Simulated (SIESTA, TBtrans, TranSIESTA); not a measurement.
# Green-function transport: benzoquinonedithiolate between two C chains (relaxed at zero bias, lead layers held), part 5 of 5

How does benzoquinonedithiolate between two C chains (relaxed at zero bias, lead layers held) carry current as the voltage rises? The current runs along the third cell vector; the first and last atoms are layers of the leads.

SIESTA 5.4.2, TranSIESTA 5.4.2 and TBtrans 5.4.2; PBEsol, numerical atomic orbitals (DZP), PseudoDojo norm-conserving files converted to PSML; Green functions with half-infinite leads (the session's first sound run).

So far, transmission at the Fermi level: step 5 (transmission at zero bias) 0.0334; step 7 (bias 0.1 V) 0.0325; step 9 (bias 0.2 V) 0.0300; step 11 (bias 0.4 V) 0.0234.

**13. Side by side**

The series side by side:

```
bias (V)  excess charge of the open region (e)
     0.1                               -0.0693
     0.2                               -0.0683
     0.4                               -0.0652
     0.7                               -0.0583
```

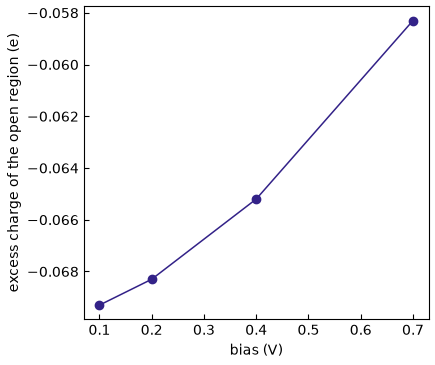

The series as plots.

The runs together. The potential energy less that at 0 V by z:

```
z (Å)  0.1 (eV)  0.2 (eV)  0.4 (eV)  0.7 (eV)
    0    0.0500    0.1000     0.200     0.350
    5    0.0436    0.0877     0.176     0.310
   10    0.0350    0.0719     0.149     0.272
   15  -0.00406  -0.00123    0.0217    0.0853
   20   -0.0369   -0.0728    -0.142    -0.242
   25   -0.0448   -0.0894    -0.178    -0.311
```

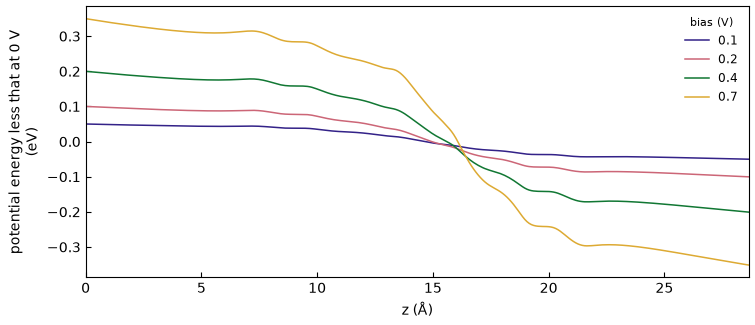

Potential energy less that at 0 V, plotted against z.

**14. Transmission and current under bias, bias 0.7 V**

This step: PBEsol, numerical atomic orbitals (DZP), PseudoDojo norm-conserving files converted to PSML; open system by non-equilibrium Green functions (TBtrans 5.4.2).

TBT.fdf

```
TS.Voltage 0.7 eV
%block TBT.k
  1 0 0 0.0
  0 1 0 0.0
  0 0 1 0.0
%endblock TBT.k
%block TBT.Contour.line
  from -2.0125 eV to 2.0125 eV
  delta 0.025 eV
  method mid-rule
%endblock TBT.Contour.line
TBT.T.Bulk true
TBT.DOS.Gf true
TBT.T.Eig 3
TBT.Elecs.Eta 0.0001 eV
TBT.DOS.A true
TBT.Current.Orb true
%include DEV.fdf
```

The run is started by

```bash
OMP_NUM_THREADS=1 mpirun -n 4 tbtrans TBT.fdf > main.tbt0.7.out
```

Log:

```text
[set-up: chosen lines alone; mixer, timer, moment and ruler lines and repeats of a warning are left out throughout]
                           *  WELCOME TO TBtrans  *
reinit: Reading from file TBT.fdf
reinit: System Label: DEV
tbt: Number of transport k-points = 1
tbt: Electronic temperature (reference)             =  300.0000 K
tbt: Voltage                                        =    0.7000 Volts
tbt:           >> Electrodes <<
tbt: >> Left
tbt:   Chemical shift                               =    0.350000 eV
tbt:   Electronic temperature                       =  300.000000 K
[...]
tbt: >> Right
tbt:   Chemical shift                               =   -0.350000 eV
tbt:   Electronic temperature                       =  300.000000 K
tbt:   Electrode self-energy imaginary Eta          =  0.1000E-03 eV
ts:              >> TBtrans contour <<
 Left principal cell is perfect!
 Right principal cell is perfect!
Region (16): [A]-device
  [ 7 -- 22 ]
  [ 1 -- 6 ]
  [ 23 -- 28 ]
Region (3): [TRI] device region
tbt: [memory] sum of electrode and sparse: 2.197 MB
tbt: Estimated file size of DEV.TBT.nc: 16.729 MB
[...]
Currents (ensure entire Fermi function window):
Left -> Right, V [V] / I [A]: 0.700000     V / 0.151131E-05 A
Left -> Right, V [V] / P [W]: 0.700000     V / -.244140E-06 W
```

Run time: 3.4 s. Hardware: 4 MPI ranks of Arm Neoverse V1, shared host; peak memory 0.2 GiB.

One spin; bias 0.7 V. The transmission by energy, zero at the mean Fermi level:

```
energy (eV)  transmission
     -2.000         0.467
     -1.800         0.497
     -1.625          1.22
     -1.600          1.12
     -1.450          1.21
     -1.400          1.17
     -1.200         0.550
     -1.000         0.237
     -0.800         0.120
     -0.600        0.0663
     -0.400        0.0378
     -0.200        0.0219
      0.000        0.0173
      0.200        0.0534
      0.400         0.600
      0.475          1.00
      0.600         0.494
      0.800         0.194
      1.000         0.127
      1.200         0.105
      1.400        0.0994
      1.600         0.105
      1.800         0.121
      2.000         0.155
```

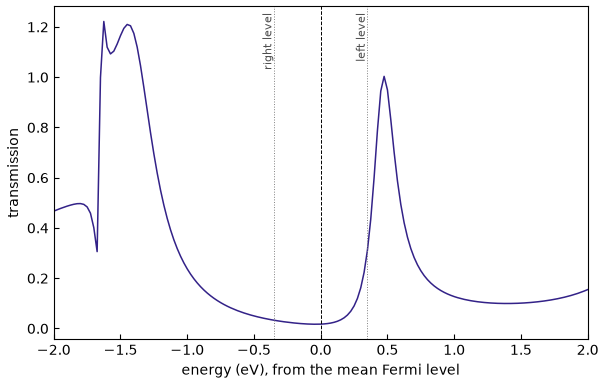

Transmission against energy.

The current is 3.02 μA for both spins, so I/V is 0.0557 G0. TBtrans prints one spin, half of that.

**15. The series together**

Results by setting:

```
bias (V)  current (A, both spins)
     0.1                  2.94e-7
     0.2                  6.10e-7
     0.4                  1.38e-6
     0.7                  3.02e-6
```

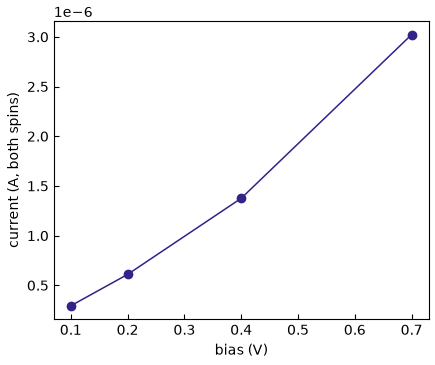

The series as plots.

The runs together. Transmission against energy, zero at the mean Fermi level:

```
energy (eV)     0.1     0.2     0.4     0.7
    -2.0000   0.503   0.500   0.490   0.467
    -1.7500    1.22    1.28   0.367   0.484
    -1.6250    1.20    1.19    1.13    1.22
    -1.5750    1.24    1.23    1.19    1.09
    -1.5000    1.13    1.16    1.22    1.17
    -1.2500   0.405   0.421   0.489   0.695
    -1.0000   0.159   0.164   0.183   0.237
    -0.7500  0.0732  0.0752  0.0828   0.103
    -0.5000  0.0354  0.0364  0.0402  0.0500
    -0.2500  0.0185  0.0188  0.0203  0.0250
     0.0000  0.0325  0.0300  0.0234  0.0173
     0.2500   0.513   0.448   0.267  0.0896
     0.3500   1.000    1.01   0.874   0.311
     0.4000   0.791   0.844   0.995   0.600
     0.5000   0.407   0.433   0.551   0.949
     0.7500   0.160   0.163   0.178   0.230
     1.0000   0.111   0.112   0.115   0.127
     1.2500  0.0994  0.0995   0.100   0.102
     1.5000   0.106   0.105   0.103   0.101
     1.7500   0.130   0.128   0.124   0.116
     2.0000   0.186   0.183   0.174   0.155
```

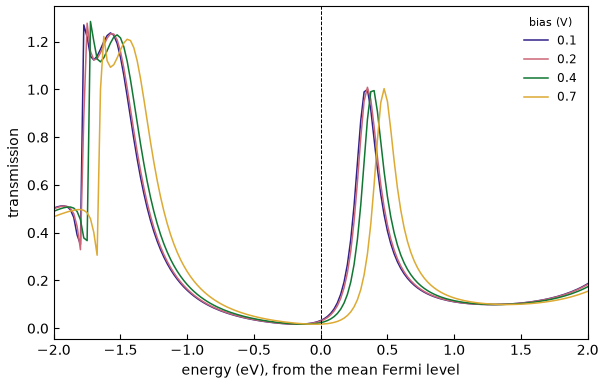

Transmission against energy.

**16. The I-V curve**

This step: PBEsol, numerical atomic orbitals (DZP), PseudoDojo norm-conserving files converted to PSML; open system by non-equilibrium Green functions (SIESTA post-processed).

The currents of all voltages are gathered, beside the estimate that a fixed zero-bias T(E) would give.

The current through one cell, both spins by bias:

```
bias (V)  self-consistent (μA)  from the zero-bias transmission (μA)
   0.000                     0                                     0
   0.100                 0.294                                 0.305
   0.200                 0.610                                 0.695
   0.400                  1.38                                  2.32
   0.700                  3.02                                  10.2
```

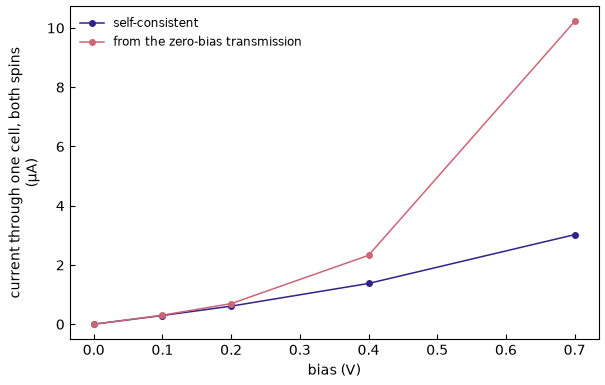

Current through one cell, both spins against bias.

**17. The electrode run with other settings**

This step: PBEsol, numerical atomic orbitals (DZP), PseudoDojo norm-conserving files converted to PSML; periodic bulk run (SIESTA 5.4.2).

System of this step: principal layer of the lead. The cell holds 6 atoms: 6 C. Its edges and angles: a = 11.577 Å, b = 9.000 Å, c = 7.680 Å, α = 90.0°, β = 90.0°, γ = 90.0°. Vacuum lies along a and b. The structure's axis is c.

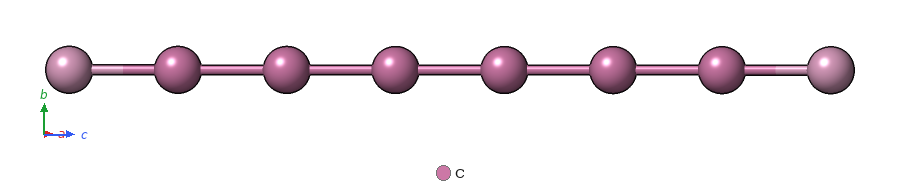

The cell of this step (carbon pink). Some periodic images of atoms are drawn too.

ELEC.fdf

```
SystemLabel ELEC
NumberOfAtoms 6
NumberOfSpecies 4
%block ChemicalSpeciesLabel
  1 6 C
  2 16 S
  3 1 H
  4 8 O
%endblock ChemicalSpeciesLabel
LatticeConstant 1.0 Ang
%block LatticeVectors
  11.576777 0.000000 0.000000
  0.000000 9.000000 0.000000
  0.000000 0.000000 7.680000
%endblock LatticeVectors
AtomicCoordinatesFormat Ang
%block AtomicCoordinatesAndAtomicSpecies
  5.788388 4.500000 0.640000 1
  5.788388 4.500000 1.920000 1
  5.788388 4.500000 3.200000 1
  5.788388 4.500000 4.480000 1
  5.788388 4.500000 5.760000 1
  5.788388 4.500000 7.040000 1
%endblock AtomicCoordinatesAndAtomicSpecies
XC.Functional GGA
XC.Authors PBEsol
PAO.BasisSize DZP
PAO.EnergyShift 0.01 Ry
PAO.SplitNorm 0.15
Mesh.Cutoff 300 Ry
ElectronicTemperature 300 K
Spin non-polarized
MaxSCFIterations 100
SCF.MustConverge true
SCF.DM.Tolerance 0.0001
SCF.H.Tolerance 0.001 eV
SCF.Mixer.Method Pulay
SCF.Mixer.Weight 0.1
SCF.Mixer.History 10
WriteMullikenPop 1
%block kgrid.MonkhorstPack
  1 0 0 0.0
  0 1 0 0.0
  0 0 40 0.0
%endblock kgrid.MonkhorstPack
Diag.ParallelOverK true
TS.HS.Save true
TS.DE.Save true
```

The run is started by

```bash
OMP_NUM_THREADS=1 mpirun -n 4 siesta ELEC.fdf > main.v0.lead.out
```

Log:

```text
[citations, the echo of the input, basis dumps, timers and the abort block are left out]
Parallelisations: MPI
NetCDF support
NetCDF-4 support
Lua support
DFT-D3 support

Runtime information:

                           ***********************
                           *  WELCOME TO SIESTA  *
                           ***********************

 NOTE: Siesta V5 introduces some new defaults for basis-set generation
 NOTE: which might lead to slightly different numerical results.
 NOTE: Please see the manual for full details and compatibility measures.

reinit: Reading from file ELEC.fdf

reinit: -----------------------------------------------------------------------
reinit: System Name:
reinit: -----------------------------------------------------------------------
reinit: System Label: ELEC
reinit: -----------------------------------------------------------------------

initatom: Reading input for the pseudopotentials and atomic orbitals ----------
Species number:   1 Atomic number:    6 Label: C
Species number:   2 Atomic number:   16 Label: S
Species number:   3 Atomic number:    1 Label: H
Species number:   4 Atomic number:    8 Label: O

Ground state valence configuration (from tables):   2s02  2p02  3d00  4f00
Ground state valence configuration (from tables):   3s02  3p04  3d00  4f00
Ground state valence configuration (from tables):   1s01  2p00  3d00  4f00
Ground state valence configuration (from tables):   2s02  2p04  3d00  4f00

---- Processing specs for species: C
pseudo_read: ERROR: Pseudopotential file not found: C.{vps,psf,psml}

Stopping Program from Node:    0

Stopping Program from Node:    0
```

It took 0.53 s on 4 MPI ranks; peak memory 0.2 GiB.

The program refused the input before any cycle.

The fault put into the input: a pseudopotential set that isn't there (pseudo = "dojo-sr-scan-0.4").

The files named were not found; the set has to be one that is installed.

**18. What came out**

```json
{"conductance, first run": "0.0375 G₀", "largest force component left on a free atom in the relaxation shown, at its settings": "0.0360 eV/Å", "current at 0.7 V, first run": "3.02 μA"}
```

In words: The junction conducts 0.0375 G0 at zero bias and carries 3.02 μA at 0.7 V. The junction passes 1.9 % of what the lead's channels allow, which is tunnelling. At 0.7 V the self-consistent current is 0.30 times what the zero-bias transmission gives. Semilocal functionals misplace molecular levels, as a rule towards the Fermi level. In the first case T(E) lies between 0.021 and 0.065 within 0.08 eV of the Fermi level, so small shifts of the levels move the conductance much. The leads are evenly spaced chains of single atoms, an idealisation: real ones can dimerise or buckle, and some carry moments.

[Logs are printed without paths, hosts, clocks, repeated set-up lines and the standing remarks that a program may print on its own settings, such as how far it seeks lower states.]

[Hosts, paths, dates, database ids (printed as entryN), source tags and the programs' standing remarks are cut or masked in the printed files.]

[The hand estimate by Mott's formula is printed only where it lies within 25 % of the full integral.]
